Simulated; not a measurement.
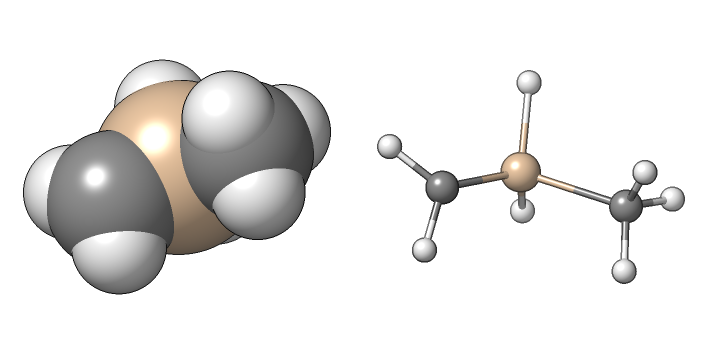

Two views of one molecule. Colours: carbon grey, silicon light orange, hydrogen white.

State: charge −1, singlet. Computed geometry: PBE-D4/def2-SVPD optimisation. No frequency run is at hand to confirm it as a minimum.

Q: Count the atoms of each element.

A: C2H7Si(-), 10 atoms: 2 carbon, 7 hydrogen and 1 silicon.

Q: How many bonds of each kind are drawn?

A: 5 C–H, 2 C–Si, 2 Si–H. Sticks follow a distance rule.

Time and hardware: a run of the calculation behind this (10 atoms in its input) needed 33 s of wall time on 2 threads of Intel Xeon Platinum 8259CL. The host was shared, and the program was a development build.
